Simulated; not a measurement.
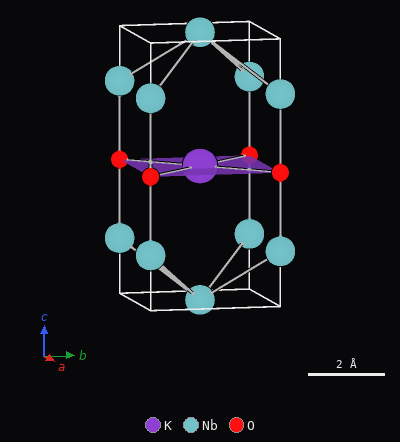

Figure 1. The structure (polyhedral view of the cell of the calculation, seen slightly off an axis; polyhedra are completed across the faces of the cell).

**KNb3O: single-point calculation**

- system: KNb3O (P4/mmm, 5 atoms in the cell)
- method: DFT, PBE, plane waves, PAW, no spin polarisation

The structure was made by a generator, so it may or may not be a known phase.

## Input
```yaml
crystal:
  lattice:
    - [3.5435106533, 0.0, 0.0]
    - [0.0, 3.5435106533, 0.0]
    - [0.0, 0.0, 7.169985397]
  atoms:
    - { symbol: K, position: [0.5, 0.5, 0.5] }
    - { symbol: Nb, position: [0.5, 0.5, 0.0] }
    - { symbol: Nb, position: [0.0, 0.0, 0.7938566101] }
    - { symbol: Nb, position: [0.0, 0.0, 0.2061433899] }
    - { symbol: O, position: [0.0, 0.0, 0.5] }
basis:
  ecutwfc: 420
kpoints:
  mp_grid: { grid: [10, 10, 6] }
hamiltonian:
  xc: pbe
scf:
  occupations: { method: methfessel_paxton, width: 0.3 }
  mixing: { preconditioner: local_kerker }
output:
  forces: true
  eigenvalues: true
  stress: true
```

Launch command:
```bash
dft run input.yaml --threads 1 --pin off --max-ram 2560MiB --backend cpu --events-out ev --progress --plain --runs-dir out
```

## The program's output
```
Engine: dft, x86_64-unknown-linux-gnu
Pseudopotentials: kind: paw
Pseudopotential: K, paw, valence charge 9, recommended cutoff 420 eV (normal), K.paw
Pseudopotential: Nb, paw, valence charge 13, recommended cutoff 420 eV (normal), Nb.paw
Pseudopotential: O, paw, valence charge 6, recommended cutoff 420 eV (normal), O.paw
Functional definition: PBE
  parameter kappa = 0.804
  parameter beta = 0.06672455060314922
  exchange = pbe_x(kappa = kappa, mu = beta*pi^2/3)
  correlation = pbe_c(beta = beta)
Crystal: 5 atoms, lattice volume = 90.030 Å³
Basis set: ecut = 420 eV, 1763 PW (Γ), exchange–correlation on 48×48×96 points (8 copies of the dense FFT grid, shifted against one another)
Bands: 33, of which v1, the nominal top of the filled ones, is band 27 counted from 1 (26 counted from 0)
Symmetry: 16 space group operations
Space group: P4/mmm (ITA 123), of the structure as read, at distance tolerance 4.5e-5 Å
k-points: 84 of 600
Non-local potential: K, projectors of the file, l = 0: 3, l = 1: 2, l = 2: 2
Non-local potential: Nb, projectors of the file, l = 0: 3, l = 1: 2, l = 2: 2, l = 3: 1
Non-local potential: O, projectors of the file, l = 0: 2, l = 1: 2, l = 2: 1
PAW form: soft (Blöchl's): semilocal exchange-correlation on the pseudo side does not see the compensation charge
PAW one-centre angular grid: K, 110 points (default); XC on 64 Gauss nodes
PAW one-centre angular grid: Nb, 590 points (default); XC on 64 Gauss nodes
PAW one-centre angular grid: O, 110 points (default); XC on 64 Gauss nodes
Initial density: superposition of atomic densities (neutral atoms: chi_scale 0, normalization atom), corrected by the library's trained network
Initial wavefunctions: pseudopotential atomic-orbital guess
Functional: x = pbe(κ = 0.804, μ = 0.2195149727645171), c = pbe(β = 0.06672455060314922)
SCF iter   1: F=—  HF=-15761.055571 eV  |F-HF|=—  |Δ(HF+E_count)|=         —  Δρ=8.39e-3  dr2=1.20e-1  ethr=1.77e-3  ⟨swp⟩=5.0  Hψ=10993  notcnv=0
SCF iter   2: F=—  HF=-15761.038453 eV  |F-HF|=—  |Δ(HF+E_count)|=   1.71e-2  S|Δr|=    0.00e0  Δρ=4.96e-3  dr2=1.84e-2  ethr=2.22e-4  ⟨swp⟩=1.2  Hψ=3457  notcnv=0
SCF iter   3: F=—  HF=-15761.035930 eV  |F-HF|=—  |Δ(HF+E_count)|=   2.52e-3  S|Δr|=    0.00e0  Δρ=2.35e-3  dr2=4.63e-3  ethr=3.41e-5  ⟨swp⟩=2.0  Hψ=3954  notcnv=0
SCF iter   4: F=—  HF=-15761.035409 eV  |F-HF|=—  |Δ(HF+E_count)|=   5.21e-4  S|Δr|=    0.00e0  Δρ=6.62e-4  dr2=2.68e-4  ethr=8.58e-6  ⟨swp⟩=2.0  Hψ=3655  notcnv=0
SCF iter   5: F=—  HF=-15761.035414 eV  |F-HF|=—  |Δ(HF+E_count)|=   5.02e-6  S|Δr|=    0.00e0  Δρ=1.21e-4  dr2=2.29e-5  ethr=4.96e-7  ⟨swp⟩=2.6  Hψ=4369  notcnv=0
SCF iter   6: F=—  HF=-15761.035317 eV  |F-HF|=—  |Δ(HF+E_count)|=   9.73e-5  S|Δr|=    0.00e0  Δρ=8.55e-5  dr2=1.46e-5  ethr=4.24e-8  ⟨swp⟩=2.0  Hψ=4806  notcnv=0
SCF iter   7: F=—  HF=-15761.035316 eV  |F-HF|=—  |Δ(HF+E_count)|=   1.39e-6  S|Δr|=    0.00e0  Δρ=3.26e-5  dr2=2.07e-6  ethr=2.70e-8  ⟨swp⟩=1.9  Hψ=2958  notcnv=0
SCF iter   8: F=—  HF=-15761.035315 eV  |F-HF|=—  |Δ(HF+E_count)|=   2.16e-7  S|Δr|=    0.00e0  Δρ=8.81e-6  dr2=1.60e-7  ethr=3.82e-9  ⟨swp⟩=2.0  Hψ=3022  notcnv=0
SCF iter   9: F=-15761.035315 eV  HF=-15761.035315 eV  |F-HF|=2.89e-9  |Δ(HF+E_count)|=   1.76e-8  S|Δr|=    0.00e0  Δρ=1.18e-6  dr2=3.22e-9  ethr=1.85e-10  ⟨swp⟩=4.0  Hψ=8198  notcnv=0
the search or the solves at the SCF's close seem to have found levels that the self-consistency loop had missed (the run counts 2). By its estimate they hold under 1e-12 electrons; where the run keeps them, the occupations were computed again with them
SCF 1 converged in 9 iterations: F = -15761.035315 eV  dr2 = 3.22e-9
  greatest PAW one-centre occupation: 0.998 electrons in one spin orbital (limit 2), on the Nb atom at site 3 (counted from 0), in its partial waves of l = 0
SCF converged after 9 iterations
Stability not checked: this state was not tested for a lower state beside it, because cold or Methfessel-Paxton smearing, or corrected tetrahedra, fill the levels in a way that the test cannot read (fill_not_monotonic; see scf.lower_state_search)
Free energy (F): -15761.035315 eV
Harris-Foulkes:  -15761.035315 eV  (|F-HF|=2.89e-9)
Internal energy: -15761.022719 eV  (E = F + TS)
E sigma→0 (E₀):  -15761.032166 eV
Entropy (-TS):   -0.012596 eV (-2.519 meV/atom)
Fermi energy:    13.486333 eV
Step filling:    the computed levels leave a gap of 0.0075 eV = 0.0 smearing widths at the electron count; against every level under it full and every level over it empty, smearing changes F+E_penalty+E_count by -4.794 meV and its σ→0 estimate by -1.645 meV
--- Per-component energies (eV) ---
  E_band       = -383.219966
  E_kinetic    = 1610.573582
  E_local      = -3251.998255  (includes V_loc(G=0)·N_el)
  E_nonlocal   = 421.089663
  E_hartree    = 1060.006962
  E_xc         = -733.944628
  E_vxc        = -895.742323  (∫ρ·V_xc dr)
  E_paw        = -10159.976812  (= ΣΔE_a)
  E_vpaw       = -387.158889  (= ΣTr[D̂ρ^β])
  E_aug_tail   = 0.002458  (compensation charges beyond the density's cutoff)
  E_ewald      = -4706.775689
  E_smearing   = -0.012596  (= −TS)
  E_closure    = 0.000000  (closes the sum)
  Σ components = -15761.035315   (vs F -15761.035315, Δ=0.00e0)
--- Forces (eV/Å), atoms counted from 1 ---
  atom   1  K      0.00000000    -0.00000000     0.00000000
  atom   2  Nb     0.00000000     0.00000000     0.00000000
  atom   3  Nb    -0.00000000     0.00000000     0.00472730
  atom   4  Nb     0.00000000     0.00000000    -0.00472730
  atom   5  O     -0.00000000     0.00000000     0.00000000
  max |Σ_I F_I| component: 7.40e-29 eV/Å
--- Stress (GPa, compression-positive) ---
        0.008230       0.000000       0.000000
        0.000000       0.008230       0.000000
        0.000000       0.000000       0.021759
  P = ⅓ Tr σ = 0.0127 GPa (0.127 kbar)
--- Band table (eV; the first three rows and the last of 84) ---
  k-point 0: bands = ["-41.6314", "-41.5780", "-40.8339", "-18.0305", "-17.6970", "-17.6970", "-17.6785", "-17.5383", "-17.5383", "-16.9131", "-16.7476", "-16.7476", "-16.0690", "-5.0781", "0.1193", "0.4342", "0.4342", "8.1861", "8.6240", "9.9078", "9.9078", "10.2931", "10.9935", "11.3184", "12.4733", "13.1422", "13.9266", "13.9266", "14.3634", "14.3634", "15.0268", "15.2885", "15.6829"]
  k-point 1: bands = ["-41.6313", "-41.5782", "-40.8339", "-18.0165", "-17.6966", "-17.6966", "-17.6932", "-17.5387", "-17.5387", "-16.9161", "-16.7475", "-16.7475", "-16.0664", "-5.0704", "0.1150", "0.4342", "0.4342", "7.9467", "8.8213", "9.9199", "9.9199", "10.3036", "11.0082", "11.3585", "12.4264", "13.1457", "13.8550", "13.8550", "14.2551", "14.2551", "15.0141", "15.3804", "15.9545"]
  k-point 2: bands = ["-41.6310", "-41.5785", "-40.8339", "-17.9835", "-17.7275", "-17.6960", "-17.6960", "-17.5395", "-17.5395", "-16.9217", "-16.7474", "-16.7474", "-16.0612", "-5.0550", "0.1064", "0.4344", "0.4344", "7.6419", "9.0927", "9.9445", "9.9445", "10.3253", "10.8138", "11.6148", "12.3368", "13.1527", "13.6722", "13.6722", "14.1747", "14.1747", "14.9890", "15.5695", "16.4334"]
  k-point 83: bands = ["-41.5988", "-41.5642", "-40.8374", "-17.9427", "-17.8903", "-17.8903", "-17.6662", "-17.6457", "-17.6457", "-16.9454", "-16.7654", "-16.7654", "-15.9537", "-5.0651", "-0.1615", "-0.1615", "0.2998", "7.7336", "9.7680", "9.7680", "11.2798", "11.8876", "12.1088", "12.1088", "12.1885", "12.6741", "12.6741", "15.1156", "15.1156", "15.7947", "15.7947", "15.9052", "15.9815"]
```

## Summary

| quantity | value |
| --- | --- |
| outcome | converged |
| space group (tolerance 0.01 Å) | P4/mmm (123) |
| electrons treated | 54 |
| free energy | −15761.0353 eV |
| Fermi energy | 13.486 eV |
| gap on the k-point mesh | none (metallic) |
| pressure | 0.01 GPa |
| largest force (length of the vector) | 0.005 eV/Å |
| hardware | 1 thread of Intel Xeon (Granite Rapids), 192 GiB of memory available, shared host |
| wall time | 7.6 s |
| peak memory | 0.51 GiB |

Settings chosen away from the usual ones: scf.occupations.method set to methfessel_paxton (from gaussian); scf.occupations.width set to 0.3 (from 0.1); scf.mixing.preconditioner set to local_kerker. These settings are looser than, or depart from, a standard set-up, so the numbers are not reference values for this system.
